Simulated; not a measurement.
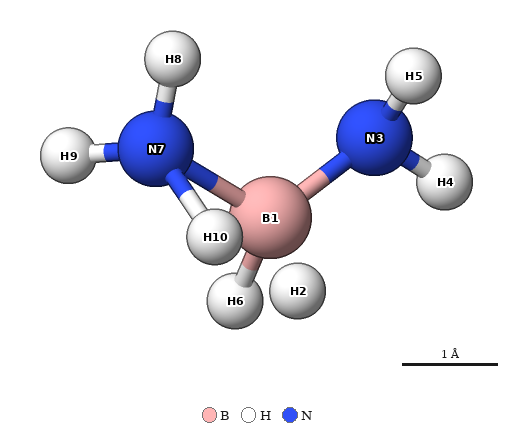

The structure as given in the input (ball-and-stick view, seen at a tilt; atoms are numbered from 1 in the order of the input). Bond lengths as drawn: B–H 1.20 Å, B–N 1.45 to 1.59 Å and H–N 1.01 to 1.30 Å.

Molecular dynamics, with input and output: BN$_{2}$H$_{7}$ (part 1 of 4)

- system: BN$_{2}$H$_{7}$
- method: RKS B3LYP-D4/6-31G*

It belongs to a series of runs on one base structure; here: dynamics from the highest image of the converged band. Figures and captions count atoms from 1; the log counts them from 0 in places.

Input:
```yaml
crystal:
  periodic: [false, false, false]
  atoms:
    - { symbol: B, position_ang: [0.134696, 0.386099, -0.039145] }
    - { symbol: H, position_ang: [0.055197, -0.277991, 1.299298] }
    - { symbol: "N", position_ang: [1.380375, 0.152631, -0.740413] }
    - { symbol: H, position_ang: [1.455281, -0.732772, -1.227183] }
    - { symbol: H, position_ang: [2.253216, 0.347764, -0.262263] }
    - { symbol: H, position_ang: [-0.883619, 0.001925, -0.540447] }
    - { symbol: "N", position_ang: [-0.035151, 1.800157, 0.666607] }
    - { symbol: H, position_ang: [0.813567, 2.345918, 0.787181] }
    - { symbol: H, position_ang: [-0.806052, 2.385638, 0.359891] }
    - { symbol: H, position_ang: [-0.114412, 0.753331, 1.433775] }
basis:
  gaussian: { orbitals: "6-31G*" }
hamiltonian:
  xc: b3lyp
  dispersion: d4
md:
  timestep: 0.5
  n_steps: 200
  ensemble: nve
  temperature: 300.0
  initial_velocities: maxwell_boltzmann
  seed: 10770
```

Run on 1 thread of Arm Neoverse V1, 24 GiB of memory available, shared host.

Launch command:
```bash
dft run input.yaml --threads 1 --pin off --max-ram 2048MiB --backend cpu --events-out ev --progress --plain --runs-dir out
```

The program's output:
```
Engine: dft, aarch64-unknown-linux-gnu
Functional definition: B3LYP
  parameter a0 = 0.2
  parameter ax = 0.72
  parameter ac = 0.81
  exchange = (1 - a0 - ax)*slater_x + ax*b88_x + a0*exact_x
  correlation = (1 - ac)*vwn_rpa_c + ac*lyp_c
724 factors; integrals over basis functions are off by at most 5.6e-4 eV
mean field evaluation 1: about -3760.8981 eV, gradient 6.6e1 eV
mean field evaluation 2: about -3750.4560 eV, gradient 9.3e1 eV
mean field evaluation 4: about -3769.5564 eV, gradient 2.5e0 eV
mean field evaluation 8: about -3769.5720 eV, gradient 2.7e-2 eV
mean field -3769.57201112 eV, -138.5292163009 hartree, gradient 1.9e-5 eV, S^2 0.000000; 0 other end points of the search recorded, 0 dependent functions left out
the calculation of the forces begins
reference -3769.57220585 eV, -138.5292234570 hartree; 13, 13 occupied and 46, 46 virtual orbitals, 724 factors
md step     0: t =     0.00 fs  T =   300.0 K  F+E_penalty+E_count = -3769.78123446 eV  E_kin = 0.310224 eV  conserved = -3769.47101046 eV  (23 SCF iters)
these checks for a lower state are left out or cut short: starts, cluster_reference, orbital_swaps, neighbouring_geometries, increment
724 factors; integrals over basis functions are off by at most 5.6e-4 eV
mean field evaluation 16: about -3769.5575 eV, gradient 8.0e-3 eV
mean field -3769.55772106 eV, -138.5286911511 hartree, gradient 2.6e-5 eV, S^2 0.000000; 0 other end points of the search recorded, 0 dependent functions left out
the calculation of the forces begins
reference -3769.55791677 eV, -138.5286983434 hartree; 13, 13 occupied and 46, 46 virtual orbitals, 724 factors
md step     1: t =     0.50 fs  T =   286.1 K  F+E_penalty+E_count = -3769.76667891 eV  E_kin = 0.295858 eV  conserved = -3769.47082136 eV  (22 SCF iters, 3 dispersion substeps)
[... from here on the SCF iterations and repeated set-up lines of each step are left out, up to the last step ...]
md step     2: t =     1.00 fs  T =   249.5 K  F+E_penalty+E_count = -3769.72776090 eV  E_kin = 0.258040 eV  conserved = -3769.46972089 eV  (23 SCF iters, 3 dispersion substeps)
md step     3: t =     1.50 fs  T =   207.1 K  F+E_penalty+E_count = -3769.68235135 eV  E_kin = 0.214193 eV  conserved = -3769.46815823 eV  (23 SCF iters, 3 dispersion substeps)
md step     4: t =     2.00 fs  T =   181.2 K  F+E_penalty+E_count = -3769.65455833 eV  E_kin = 0.187413 eV  conserved = -3769.46714577 eV  (24 SCF iters, 3 dispersion substeps)
md step     5: t =     2.50 fs  T =   186.0 K  F+E_penalty+E_count = -3769.65972774 eV  E_kin = 0.192312 eV  conserved = -3769.46741525 eV  (22 SCF iters, 3 dispersion substeps)
md step     6: t =     3.00 fs  T =   217.9 K  F+E_penalty+E_count = -3769.69395003 eV  E_kin = 0.225310 eV  conserved = -3769.46864034 eV  (24 SCF iters, 3 dispersion substeps)
md step     7: t =     3.50 fs  T =   260.0 K  F+E_penalty+E_count = -3769.73867896 eV  E_kin = 0.268864 eV  conserved = -3769.46981479 eV  (24 SCF iters, 3 dispersion substeps)
md step     8: t =     4.00 fs  T =   295.1 K  F+E_penalty+E_count = -3769.77537741 eV  E_kin = 0.305146 eV  conserved = -3769.47023125 eV  (24 SCF iters, 3 dispersion substeps)
md step     9: t =     4.50 fs  T =   315.9 K  F+E_penalty+E_count = -3769.79653679 eV  E_kin = 0.326680 eV  conserved = -3769.46985658 eV  (24 SCF iters, 3 dispersion substeps)
md step    10: t =     5.00 fs  T =   326.8 K  F+E_penalty+E_count = -3769.80701786 eV  E_kin = 0.337971 eV  conserved = -3769.46904716 eV  (24 SCF iters, 3 dispersion substeps)
md step    11: t =     5.50 fs  T =   339.4 K  F+E_penalty+E_count = -3769.81912882 eV  E_kin = 0.350927 eV  conserved = -3769.46820198 eV  (24 SCF iters, 3 dispersion substeps)
md step    12: t =     6.00 fs  T =   366.4 K  F+E_penalty+E_count = -3769.84649521 eV  E_kin = 0.378874 eV  conserved = -3769.46762100 eV  (24 SCF iters, 3 dispersion substeps)
md step    13: t =     6.50 fs  T =   417.5 K  F+E_penalty+E_count = -3769.89917351 eV  E_kin = 0.431684 eV  conserved = -3769.46748924 eV  (24 SCF iters, 3 dispersion substeps)
md step    14: t =     7.00 fs  T =   495.8 K  F+E_penalty+E_count = -3769.98057625 eV  E_kin = 0.512709 eV  conserved = -3769.46786701 eV  (24 SCF iters, 3 dispersion substeps)
md step    15: t =     7.50 fs  T =   597.4 K  F+E_penalty+E_count = -3770.08646889 eV  E_kin = 0.617810 eV  conserved = -3769.46865866 eV  (24 SCF iters, 3 dispersion substeps)
md step    16: t =     8.00 fs  T =   712.5 K  F+E_penalty+E_count = -3770.20640528 eV  E_kin = 0.736793 eV  conserved = -3769.46961187 eV  (24 SCF iters, 3 dispersion substeps)
md step    17: t =     8.50 fs  T =   828.7 K  F+E_penalty+E_count = -3770.32742121 eV  E_kin = 0.856990 eV  conserved = -3769.47043109 eV  (24 SCF iters, 3 dispersion substeps)
md step    18: t =     9.00 fs  T =   935.4 K  F+E_penalty+E_count = -3770.43828132 eV  E_kin = 0.967297 eV  conserved = -3769.47098413 eV  (24 SCF iters, 3 dispersion substeps)
md step    19: t =     9.50 fs  T =  1025.3 K  F+E_penalty+E_count = -3770.53158212 eV  E_kin = 1.060235 eV  conserved = -3769.47134692 eV  (24 SCF iters, 3 dispersion substeps)
md step    20: t =    10.00 fs  T =  1094.5 K  F+E_penalty+E_count = -3770.60335267 eV  E_kin = 1.131838 eV  conserved = -3769.47151444 eV  (22 SCF iters, 3 dispersion substeps)
md step    21: t =    10.50 fs  T =  1143.5 K  F+E_penalty+E_count = -3770.65368847 eV  E_kin = 1.182425 eV  conserved = -3769.47126356 eV  (23 SCF iters, 3 dispersion substeps)
md step    22: t =    11.00 fs  T =  1178.5 K  F+E_penalty+E_count = -3770.68936337 eV  E_kin = 1.218709 eV  conserved = -3769.47065449 eV  (21 SCF iters, 3 dispersion substeps)
md step    23: t =    11.50 fs  T =  1210.3 K  F+E_penalty+E_count = -3770.72181631 eV  E_kin = 1.251501 eV  conserved = -3769.47031496 eV  (23 SCF iters, 3 dispersion substeps)
md step    24: t =    12.00 fs  T =  1244.6 K  F+E_penalty+E_count = -3770.75772444 eV  E_kin = 1.287031 eV  conserved = -3769.47069363 eV  (23 SCF iters, 3 dispersion substeps)
md step    25: t =    12.50 fs  T =  1277.6 K  F+E_penalty+E_count = -3770.79256231 eV  E_kin = 1.321142 eV  conserved = -3769.47142041 eV  (23 SCF iters, 3 dispersion substeps)
md step    26: t =    13.00 fs  T =  1299.7 K  F+E_penalty+E_count = -3770.81576641 eV  E_kin = 1.343954 eV  conserved = -3769.47181249 eV  (22 SCF iters, 3 dispersion substeps)
md step    27: t =    13.50 fs  T =  1304.7 K  F+E_penalty+E_count = -3770.82081171 eV  E_kin = 1.349202 eV  conserved = -3769.47160987 eV  (23 SCF iters, 3 dispersion substeps)
md step    28: t =    14.00 fs  T =  1294.6 K  F+E_penalty+E_count = -3770.80974413 eV  E_kin = 1.338740 eV  conserved = -3769.47100381 eV  (22 SCF iters, 3 dispersion substeps)
md step    29: t =    14.50 fs  T =  1277.2 K  F+E_penalty+E_count = -3770.79097793 eV  E_kin = 1.320688 eV  conserved = -3769.47029014 eV  (23 SCF iters, 3 dispersion substeps)
md step    30: t =    15.00 fs  T =  1262.2 K  F+E_penalty+E_count = -3770.77494433 eV  E_kin = 1.305261 eV  conserved = -3769.46968309 eV  (22 SCF iters, 3 dispersion substeps)
md step    31: t =    15.50 fs  T =  1258.4 K  F+E_penalty+E_count = -3770.77059173 eV  E_kin = 1.301274 eV  conserved = -3769.46931741 eV  (22 SCF iters, 3 dispersion substeps)
md step    32: t =    16.00 fs  T =  1270.5 K  F+E_penalty+E_count = -3770.78307164 eV  E_kin = 1.313788 eV  conserved = -3769.46928369 eV  (23 SCF iters, 3 dispersion substeps)
md step    33: t =    16.50 fs  T =  1298.4 K  F+E_penalty+E_count = -3770.81223580 eV  E_kin = 1.342606 eV  conserved = -3769.46963020 eV  (23 SCF iters, 3 dispersion substeps)
md step    34: t =    17.00 fs  T =  1336.1 K  F+E_penalty+E_count = -3770.85192500 eV  E_kin = 1.381586 eV  conserved = -3769.47033902 eV  (23 SCF iters, 3 dispersion substeps)
md step    35: t =    17.50 fs  T =  1372.4 K  F+E_penalty+E_count = -3770.89041236 eV  E_kin = 1.419130 eV  conserved = -3769.47128205 eV  (22 SCF iters, 3 dispersion substeps)
md step    36: t =    18.00 fs  T =  1393.0 K  F+E_penalty+E_count = -3770.91263651 eV  E_kin = 1.440466 eV  conserved = -3769.47217093 eV  (23 SCF iters, 3 dispersion substeps)
md step    37: t =    18.50 fs  T =  1385.1 K  F+E_penalty+E_count = -3770.90487861 eV  E_kin = 1.432322 eV  conserved = -3769.47255666 eV  (23 SCF iters, 3 dispersion substeps)
md step    38: t =    19.00 fs  T =  1343.8 K  F+E_penalty+E_count = -3770.86164347 eV  E_kin = 1.389645 eV  conserved = -3769.47199813 eV  (23 SCF iters, 3 dispersion substeps)
md step    39: t =    19.50 fs  T =  1278.0 K  F+E_penalty+E_count = -3770.79197115 eV  E_kin = 1.321526 eV  conserved = -3769.47044501 eV  (23 SCF iters, 3 dispersion substeps)
md step    40: t =    20.00 fs  T =  1209.8 K  F+E_penalty+E_count = -3770.71957658 eV  E_kin = 1.251020 eV  conserved = -3769.46855699 eV  (23 SCF iters, 3 dispersion substeps)
md step    41: t =    20.50 fs  T =  1165.5 K  F+E_penalty+E_count = -3770.67267276 eV  E_kin = 1.205231 eV  conserved = -3769.46744164 eV  (23 SCF iters, 3 dispersion substeps)
md step    42: t =    21.00 fs  T =  1160.3 K  F+E_penalty+E_count = -3770.66769831 eV  E_kin = 1.199879 eV  conserved = -3769.46781969 eV  (23 SCF iters, 3 dispersion substeps)
md step    43: t =    21.50 fs  T =  1188.9 K  F+E_penalty+E_count = -3770.69886027 eV  E_kin = 1.229416 eV  conserved = -3769.46944397 eV  (23 SCF iters, 3 dispersion substeps)
md step    44: t =    22.00 fs  T =  1228.5 K  F+E_penalty+E_count = -3770.74171832 eV  E_kin = 1.270361 eV  conserved = -3769.47135772 eV  (24 SCF iters, 3 dispersion substeps)
md step    45: t =    22.50 fs  T =  1251.9 K  F+E_penalty+E_count = -3770.76724874 eV  E_kin = 1.294616 eV  conserved = -3769.47263305 eV  (24 SCF iters, 3 dispersion substeps)
md step    46: t =    23.00 fs  T =  1240.6 K  F+E_penalty+E_count = -3770.75581328 eV  E_kin = 1.282931 eV  conserved = -3769.47288241 eV  (23 SCF iters, 3 dispersion substeps)
md step    47: t =    23.50 fs  T =  1190.6 K  F+E_penalty+E_count = -3770.70343347 eV  E_kin = 1.231195 eV  conserved = -3769.47223841 eV  (24 SCF iters, 3 dispersion substeps)
md step    48: t =    24.00 fs  T =  1111.3 K  F+E_penalty+E_count = -3770.62026125 eV  E_kin = 1.149218 eV  conserved = -3769.47104304 eV  (23 SCF iters, 3 dispersion substeps)
md step    49: t =    24.50 fs  T =  1021.1 K  F+E_penalty+E_count = -3770.52549106 eV  E_kin = 1.055871 eV  conserved = -3769.46962032 eV  (24 SCF iters, 3 dispersion substeps)
md step    50: t =    25.00 fs  T =   941.7 K  F+E_penalty+E_count = -3770.44209629 eV  E_kin = 0.973840 eV  conserved = -3769.46825614 eV  (24 SCF iters, 3 dispersion substeps)
md step    51: t =    25.50 fs  T =   894.2 K  F+E_penalty+E_count = -3770.39196212 eV  E_kin = 0.924692 eV  conserved = -3769.46726987 eV  (24 SCF iters, 3 dispersion substeps)
md step    52: t =    26.00 fs  T =   893.2 K  F+E_penalty+E_count = -3770.39066516 eV  E_kin = 0.923658 eV  conserved = -3769.46700666 eV  (24 SCF iters, 3 dispersion substeps)
md step    53: t =    26.50 fs  T =   942.4 K  F+E_penalty+E_count = -3770.44219674 eV  E_kin = 0.974510 eV  conserved = -3769.46768676 eV  (23 SCF iters, 3 dispersion substeps)
md step    54: t =    27.00 fs  T =  1031.5 K  F+E_penalty+E_count = -3770.53585019 eV  E_kin = 1.066632 eV  conserved = -3769.46921803 eV  (24 SCF iters, 3 dispersion substeps)
md step    55: t =    27.50 fs  T =  1138.0 K  F+E_penalty+E_count = -3770.64791324 eV  E_kin = 1.176769 eV  conserved = -3769.47114400 eV  (23 SCF iters, 3 dispersion substeps)
md step    56: t =    28.00 fs  T =  1234.0 K  F+E_penalty+E_count = -3770.74882829 eV  E_kin = 1.276040 eV  conserved = -3769.47278786 eV  (24 SCF iters, 3 dispersion substeps)
md step    57: t =    28.50 fs  T =  1295.9 K  F+E_penalty+E_count = -3770.81358123 eV  E_kin = 1.340049 eV  conserved = -3769.47353243 eV  (23 SCF iters, 3 dispersion substeps)
md step    58: t =    29.00 fs  T =  1313.1 K  F+E_penalty+E_count = -3770.83095182 eV  E_kin = 1.357799 eV  conserved = -3769.47315263 eV  (23 SCF iters, 3 dispersion substeps)
md step    59: t =    29.50 fs  T =  1290.7 K  F+E_penalty+E_count = -3770.80665018 eV  E_kin = 1.334659 eV  conserved = -3769.47199075 eV  (24 SCF iters, 3 dispersion substeps)
md step    60: t =    30.00 fs  T =  1245.0 K  F+E_penalty+E_count = -3770.75806835 eV  E_kin = 1.287381 eV  conserved = -3769.47068740 eV  (24 SCF iters, 3 dispersion substeps)
md step    61: t =    30.50 fs  T =  1194.3 K  F+E_penalty+E_count = -3770.70467373 eV  E_kin = 1.234967 eV  conserved = -3769.46970633 eV  (23 SCF iters, 3 dispersion substeps)
md step    62: t =    31.00 fs  T =  1152.1 K  F+E_penalty+E_count = -3770.66064447 eV  E_kin = 1.191338 eV  conserved = -3769.46930655 eV  (23 SCF iters, 3 dispersion substeps)
md step    63: t =    31.50 fs  T =  1122.8 K  F+E_penalty+E_count = -3770.63072032 eV  E_kin = 1.161049 eV  conserved = -3769.46967119 eV  (24 SCF iters, 3 dispersion substeps)
md step    64: t =    32.00 fs  T =  1100.1 K  F+E_penalty+E_count = -3770.60817155 eV  E_kin = 1.137612 eV  conserved = -3769.47055942 eV  (22 SCF iters, 3 dispersion substeps)
md step    65: t =    32.50 fs  T =  1071.2 K  F+E_penalty+E_count = -3770.57896916 eV  E_kin = 1.107755 eV  conserved = -3769.47121377 eV  (23 SCF iters, 3 dispersion substeps)
md step    66: t =    33.00 fs  T =  1026.7 K  F+E_penalty+E_count = -3770.53275921 eV  E_kin = 1.061726 eV  conserved = -3769.47103364 eV  (23 SCF iters, 3 dispersion substeps)
md step    67: t =    33.50 fs  T =   968.5 K  F+E_penalty+E_count = -3770.47162109 eV  E_kin = 1.001534 eV  conserved = -3769.47008710 eV  (24 SCF iters, 3 dispersion substeps)
md step    68: t =    34.00 fs  T =   909.5 K  F+E_penalty+E_count = -3770.40938148 eV  E_kin = 0.940469 eV  conserved = -3769.46891230 eV  (24 SCF iters, 3 dispersion substeps)
md step    69: t =    34.50 fs  T =   866.2 K  F+E_penalty+E_count = -3770.36378453 eV  E_kin = 0.895716 eV  conserved = -3769.46806886 eV  (24 SCF iters, 3 dispersion substeps)
md step    70: t =    35.00 fs  T =   851.0 K  F+E_penalty+E_count = -3770.34792163 eV  E_kin = 0.880047 eV  conserved = -3769.46787446 eV  (24 SCF iters, 3 dispersion substeps)
md step    71: t =    35.50 fs  T =   867.2 K  F+E_penalty+E_count = -3770.36510704 eV  E_kin = 0.896739 eV  conserved = -3769.46836782 eV  (24 SCF iters, 3 dispersion substeps)
md step    72: t =    36.00 fs  T =   907.8 K  F+E_penalty+E_count = -3770.40808224 eV  E_kin = 0.938706 eV  conserved = -3769.46937653 eV  (23 SCF iters, 3 dispersion substeps)
md step    73: t =    36.50 fs  T =   958.4 K  F+E_penalty+E_count = -3770.46168658 eV  E_kin = 0.991100 eV  conserved = -3769.47058676 eV  (24 SCF iters, 3 dispersion substeps)
md step    74: t =    37.00 fs  T =  1002.2 K  F+E_penalty+E_count = -3770.50790302 eV  E_kin = 1.036315 eV  conserved = -3769.47158758 eV  (24 SCF iters, 3 dispersion substeps)
md step    75: t =    37.50 fs  T =  1025.5 K  F+E_penalty+E_count = -3770.53240128 eV  E_kin = 1.060450 eV  conserved = -3769.47195106 eV  (24 SCF iters, 3 dispersion substeps)
md step    76: t =    38.00 fs  T =  1024.7 K  F+E_penalty+E_count = -3770.53106746 eV  E_kin = 1.059632 eV  conserved = -3769.47143570 eV  (24 SCF iters, 3 dispersion substeps)
md step    77: t =    38.50 fs  T =  1008.7 K  F+E_penalty+E_count = -3770.51334871 eV  E_kin = 1.043113 eV  conserved = -3769.47023606 eV  (24 SCF iters, 3 dispersion substeps)
md step    78: t =    39.00 fs  T =   996.0 K  F+E_penalty+E_count = -3770.49894679 eV  E_kin = 1.029977 eV  conserved = -3769.46896945 eV  (24 SCF iters, 3 dispersion substeps)
md step    79: t =    39.50 fs  T =  1005.7 K  F+E_penalty+E_count = -3770.50829458 eV  E_kin = 1.039999 eV  conserved = -3769.46829563 eV  (24 SCF iters, 3 dispersion substeps)
md step    80: t =    40.00 fs  T =  1047.9 K  F+E_penalty+E_count = -3770.55221766 eV  E_kin = 1.083600 eV  conserved = -3769.46861788 eV  (23 SCF iters, 3 dispersion substeps)
md step    81: t =    40.50 fs  T =  1117.3 K  F+E_penalty+E_count = -3770.62537502 eV  E_kin = 1.155350 eV  conserved = -3769.47002547 eV  (23 SCF iters, 3 dispersion substeps)
md step    82: t =    41.00 fs  T =  1192.6 K  F+E_penalty+E_count = -3770.70529500 eV  E_kin = 1.233272 eV  conserved = -3769.47202305 eV  (24 SCF iters, 3 dispersion substeps)
md step    83: t =    41.50 fs  T =  1244.6 K  F+E_penalty+E_count = -3770.76055021 eV  E_kin = 1.287046 eV  conserved = -3769.47350458 eV  (24 SCF iters, 3 dispersion substeps)
md step    84: t =    42.00 fs  T =  1251.0 K  F+E_penalty+E_count = -3770.76728251 eV  E_kin = 1.293678 eV  conserved = -3769.47360467 eV  (24 SCF iters, 3 dispersion substeps)
md step    85: t =    42.50 fs  T =  1208.5 K  F+E_penalty+E_count = -3770.72213929 eV  E_kin = 1.249721 eV  conserved = -3769.47241860 eV  (23 SCF iters, 3 dispersion substeps)
md step    86: t =    43.00 fs  T =  1132.2 K  F+E_penalty+E_count = -3770.64153244 eV  E_kin = 1.170823 eV  conserved = -3769.47070912 eV  (24 SCF iters, 3 dispersion substeps)
md step    87: t =    43.50 fs  T =  1045.9 K  F+E_penalty+E_count = -3770.55076930 eV  E_kin = 1.081568 eV  conserved = -3769.46920122 eV  (24 SCF iters, 3 dispersion substeps)
md step    88: t =    44.00 fs  T =   971.7 K  F+E_penalty+E_count = -3770.47299938 eV  E_kin = 1.004766 eV  conserved = -3769.46823290 eV  (24 SCF iters, 3 dispersion substeps)
md step    89: t =    44.50 fs  T =   924.2 K  F+E_penalty+E_count = -3770.42351032 eV  E_kin = 0.955679 eV  conserved = -3769.46783090 eV  (24 SCF iters, 3 dispersion substeps)
md step    90: t =    45.00 fs  T =   909.9 K  F+E_penalty+E_count = -3770.40879053 eV  E_kin = 0.940880 eV  conserved = -3769.46791030 eV  (24 SCF iters, 3 dispersion substeps)
md step    91: t =    45.50 fs  T =   927.6 K  F+E_penalty+E_count = -3770.42763392 eV  E_kin = 0.959255 eV  conserved = -3769.46837877 eV  (24 SCF iters, 3 dispersion substeps)
md step    92: t =    46.00 fs  T =   970.5 K  F+E_penalty+E_count = -3770.47265927 eV  E_kin = 1.003531 eV  conserved = -3769.46912840 eV  (24 SCF iters, 3 dispersion substeps)
md step    93: t =    46.50 fs  T =  1027.2 K  F+E_penalty+E_count = -3770.53218153 eV  E_kin = 1.062182 eV  conserved = -3769.46999971 eV  (24 SCF iters, 3 dispersion substeps)
md step    94: t =    47.00 fs  T =  1085.1 K  F+E_penalty+E_count = -3770.59283166 eV  E_kin = 1.122041 eV  conserved = -3769.47079089 eV  (24 SCF iters, 3 dispersion substeps)
md step    95: t =    47.50 fs  T =  1132.8 K  F+E_penalty+E_count = -3770.64274060 eV  E_kin = 1.171426 eV  conserved = -3769.47131434 eV  (24 SCF iters, 3 dispersion substeps)
md step    96: t =    48.00 fs  T =  1163.4 K  F+E_penalty+E_count = -3770.67447514 eV  E_kin = 1.203036 eV  conserved = -3769.47143898 eV  (24 SCF iters, 3 dispersion substeps)
md step    97: t =    48.50 fs  T =  1175.8 K  F+E_penalty+E_count = -3770.68702284 eV  E_kin = 1.215899 eV  conserved = -3769.47112399 eV  (23 SCF iters, 3 dispersion substeps)
md step    98: t =    49.00 fs  T =  1175.5 K  F+E_penalty+E_count = -3770.68609703 eV  E_kin = 1.215547 eV  conserved = -3769.47055005 eV  (24 SCF iters, 3 dispersion substeps)
```
